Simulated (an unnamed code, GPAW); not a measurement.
# Polarising HfO2 (111), 2 units with a field along the normal

The dipole of the cell at several fields, atoms fixed. What does the strongest field give, and what length does the slope stand for?

**Method.** GPAW 26.7.0, plane waves (500 eV), PAW setups, PBE, 9×9 mesh, a dipole layer in the vacuum; geometry relaxed without an applied field with the unnamed code. The cell's area is 10.08 Å², and e/ε0 = 180.95 V Å.

What came out, but for one run:

| field (V/Å) | dipole (e Å) |
| --- | --- |
| −0.2 | −0.0601 |
| −0.1 | −0.0301 |
| −0.05 | −0.0150 |
| 0.05 | 0.0150 |
| 0.1 | 0.0301 |
| 0.2 | 0.0601 |
| 0.3 | ? |

**Question.** What is the dipole at 0.3 V/Å?

**Working.** A line through the 6 points has the slope α = 0.301 e Å per V/Å and the intercept p₀ = 0.0000 e Å (r.m.s. residual 3.1e−05). At 0.3 V/Å it gives p = 0.0000 + 0.301 × 0.3 = 0.0902 e Å; the run gives 0.0902 e Å, so the response stays linear to 0.0 % of the induced part. Dividing by ε0 and the area: α/(ε0 A) = 0.301 × 180.95 / 10.08 = 5.40 Å, against 4.88 Å between the outer nuclei. For a gapped layer this length is t(1 − 1/ε), so it fixes ε only once a thickness t is chosen.

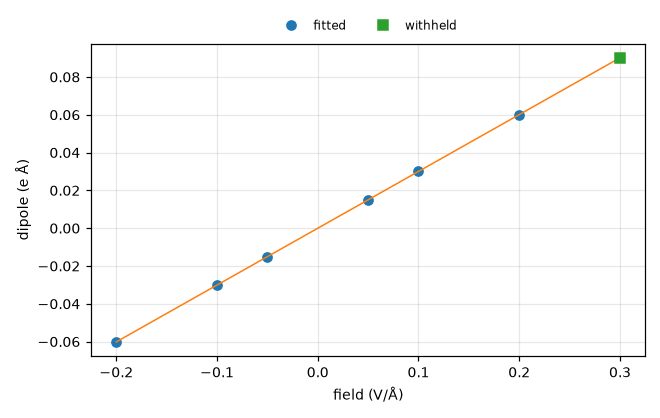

The line and the withheld run.

Caveats: This is the electronic response alone; ions that move would add to it in polar layers. No run was spin-polarised, so magnetic states weren't tested. Spin-orbit coupling is left out, which matters for the heavier atoms here.

Measured cost of this study's runs, whether or not they are used above (PBE, HfO2, 6 atoms), on shared hosts:

| program | run | k-mesh | cutoff | hardware | runs | wall time |
| --- | --- | --- | --- | --- | --- | --- |
| unnamed code | cell relaxation | 9×9×1 | 420 eV | 4 threads of Intel Xeon Platinum 8259CL at 2.50GHz (Skylake/Cascade Lake) | 1 | 31 s |
